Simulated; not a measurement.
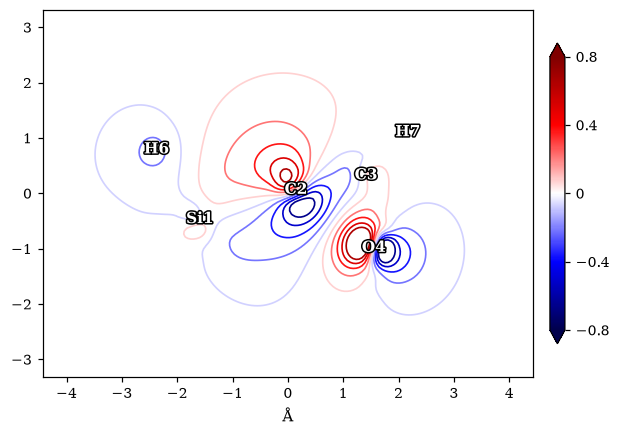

C2H4OSi. The LUMO on the plane of atoms O4, C3 and H7 (values in Å⁻³ᐟ²; the overall sign is arbitrary).

Geometry: PBE0-D4/def2-TZVP.

Computed with RKS PBE0-D4/def2-TZVPP.

```
atom    x (Å)    y (Å)    z (Å)
  Si  -0.6301   1.4120  -0.7133
   C  -0.0491  -0.1175   0.0678
   C   0.3820  -1.2513   0.5158
   O   0.5285  -1.5519  -0.7585
   H  -1.8090   1.1452  -1.5739
   H  -1.0028   2.3047   0.4131
   H   0.5916  -1.8420   1.3991
   H   0.4482   2.0269  -1.5262
```

### What is the character of this orbital?

By Hirshfeld shares it lies mainly on C2 (about 40 %), O4 (about 30 %), Si1 (about 15 %) and C3 (about 10 %). Its energy is −1.42 eV.

Timing: the PBE0-D4/def2-TZVPP run behind this (8 atoms in its input) took 2.8 s of wall time on 2 threads of Arm Neoverse V2. The host was shared, and the program was a development build.
